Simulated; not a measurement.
GaH3BrCl: several calculations on one system

### Relaxation

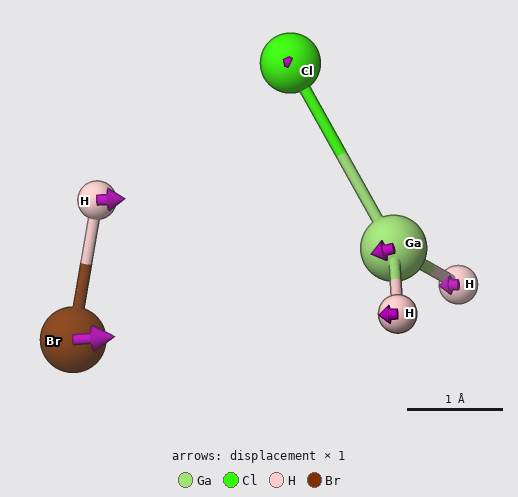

A relaxation of GaH$_{3}$BrCl. The starting structure is drawn; purple arrows show the displacements, at their true length. The two geometries are superimposed by the best rigid fit.

Style: ball-and-stick. Shown at a tilt.

The run was meant to prepare an end point of a later path (reaction) calculation, from a guessed geometry; whether the relaxed structure still is that end point isn't judged here.

Level of theory: RKS revPBE-D4/def2-SVP. (no spin polarisation; force threshold 0.03 eV/Å; at most 50 steps)

**Atoms of which element are displaced furthest, and by how much?**

Bromine: up to 0.46 Å, against 0.31 Å for hydrogen.

**What did the optimiser do to the structure, and how much energy did it gain?**

The atom that moves furthest after the best rigid fit is the Br atom (0.46 Å). By element the largest moves are Br 0.46 Å, H 0.31 Å, Ga 0.26 Å, Cl 0.09 Å. Near-neighbour distances that change, for instance: Br–Ga 3.616 → 2.900 Å, Br–H 1.510 → 1.468 Å, Cl–Ga 2.233 → 2.251 Å. New bonds form, among them: Br–Ga (3.62 → 2.90 Å). The energy falls by 13.8 kJ/mol in 5 geometry steps. The largest force component goes from 1 to 0.027 eV/Å.

Limits of the set-up: the start holds two separate molecules, 2.6 Å apart at their closest, whose relative position is a soft coordinate.

### Relaxation

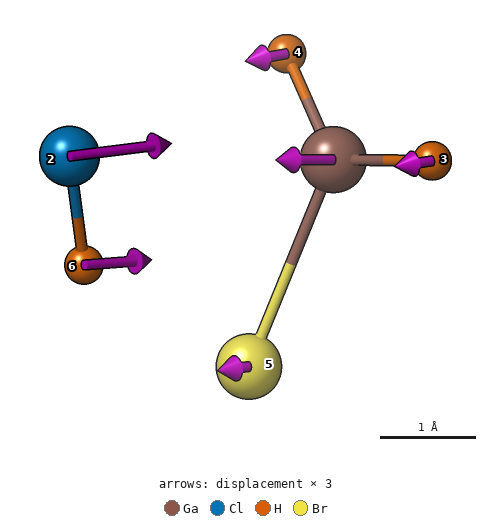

This is a relaxation of GaH3BrCl. The starting structure is drawn; purple arrows show the displacements, magnified 3 times. The two geometries are superimposed by the best rigid fit.

A ball-and-stick model, seen at a tilt.

The run was meant to prepare an end point of a later path (reaction) calculation, from a guessed geometry; whether the relaxed structure still is that end point isn't judged here.

Theory: RKS revPBE-D4/def2-SVP. Settings: no spin polarisation; force threshold 0.03 eV/Å; at most 50 steps.

**Which element moves most?**

Chlorine: up to 0.43 Å, against 0.30 Å for hydrogen.

**What happened in the run?**

The largest move after the best rigid fit is that of the Cl atom, 0.43 Å. Largest moves by element: Cl 0.43 Å, H 0.30 Å, Ga 0.25 Å, Br 0.14 Å. Near-neighbour distances that change, for instance: Cl–Ga 3.433 → 2.751 Å, Cl–H 1.341 → 1.333 Å, Br–Ga 2.405 → 2.401 Å. After 5 accepted moves (6 points after the start) the energy has fallen by 3.24 kcal/mol. The largest force component goes from 0.87 to 0.025 eV/Å. The line search rejected the trial step at point 5 of the run, counted from 0. Cost: 19 s on 2 threads of Intel(R) Xeon(R) Platinum 8259CL CPU @ 2.50GHz (Skylake/Cascade Lake), with other jobs on the host, peak memory 0.17 GiB.

Limits of the set-up: the start holds two separate molecules, 2.7 Å apart at their closest, whose relative position is a soft coordinate.

### Path

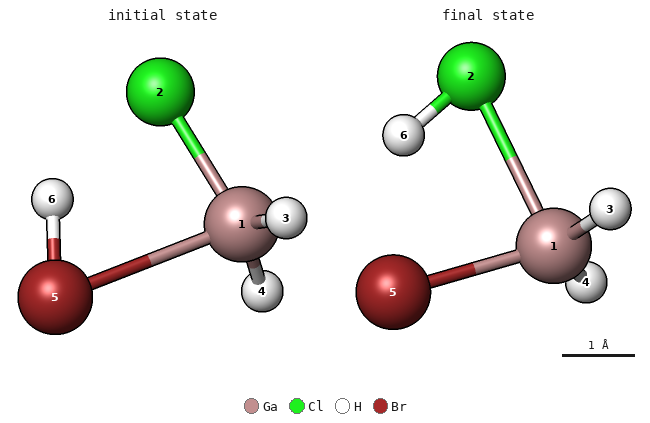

The two relaxed end points of a path for GaH₃BrCl. A ball-and-stick model, seen at a tilt.

These are results of RKS revPBE-D4/def2-SVP, not measurements.

Run with 5 movable images; climbing image; force threshold 0.03 eV/Å; iteration limit 60.

Start:
```xyz
6

Ga    0.0050    0.0045    0.0438
Cl   -0.0013    0.4332    2.2538
H     1.4379    0.0999   -0.5885
H    -1.4345    0.0125   -0.5807
Br    0.0961   -2.7689    0.8882
H     0.0750   -1.8230    2.0103
```

End:
```xyz
6

Ga    0.0186   -0.4329   -0.2007
Cl    0.0114    0.1290    2.4922
H     1.4363    0.1336   -0.5564
H    -1.4342    0.0436   -0.5465
Br    0.0930   -2.7231    0.5170
H     0.0532   -1.1920    2.3213
```

**What barrier does the band find between them, and by what path?**

The energy climbs by 0.033 eV to image 2 and then falls by 0.120 eV, so the end point sits at −0.087 eV. A hydrogen atom shifts from one atom to another. Breaking: Br5–H6 (1.47 → 1.63 at the top → 2.37 Å). Forming: Cl2–H6 (2.27 → 1.70 at the top → 1.33 Å). The band converged in 7 iterations, with a climbing image at the top. At the top, the vibrational analysis gives one imaginary mode (173i cm⁻¹), as a transition state must have.

Energies of the converged images:

| image | path (Å) | E (eV) |
| --- | --- | --- |
| 0 | 0.00 | 0.000 |
| 1 | 0.25 | 0.009 |
| 2 | 0.50 | 0.033 |
| 3 | 0.67 | 0.009 |
| 4 | 0.85 | -0.044 |
| 5 | 1.03 | -0.078 |
| 6 | 1.21 | -0.087 |

The geometry at the top of the path:

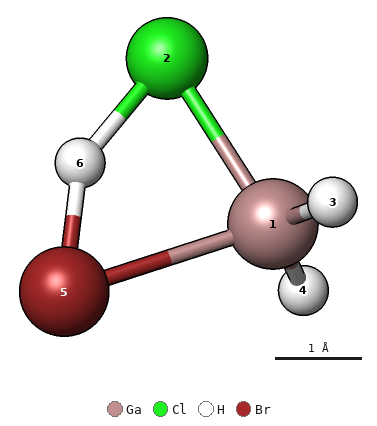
